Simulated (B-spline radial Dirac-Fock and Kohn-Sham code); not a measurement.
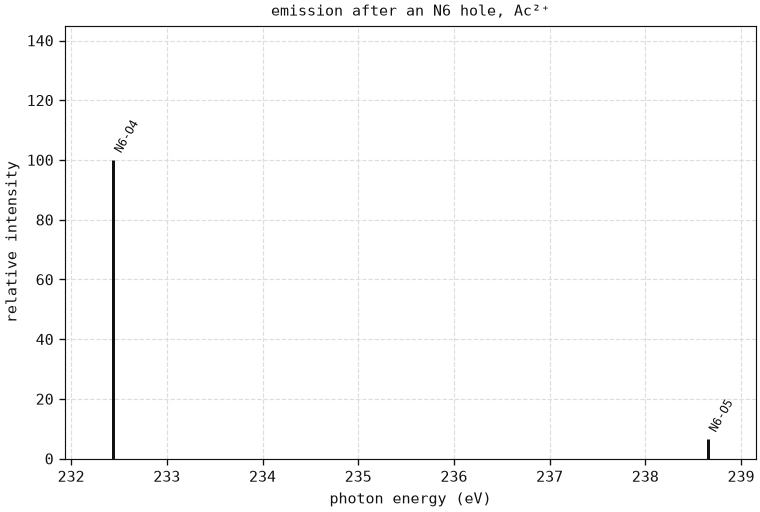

X-ray emission lines that fill an N6 (4f5/2) hole, as sticks. It refers to the ion Ac²⁺. The calculation used independent-particle rates on relativistic LDA orbitals of the hole state (multipoles to L = 3), energies from Dirac–Fock ΔSCF (a radial B-spline solver).

Question: What are the natural width, lifetime and fluorescence yield of the N6 hole?

Answer: Width 0.111 eV, lifetime 5.93 fs, fluorescence yield 7.33 × 10⁻⁴.

Question: Which line is the strongest, where is it and what share of the photons does it carry?

Answer: N6-O4 at 232.4 eV, 93.9 % of the radiative decays.
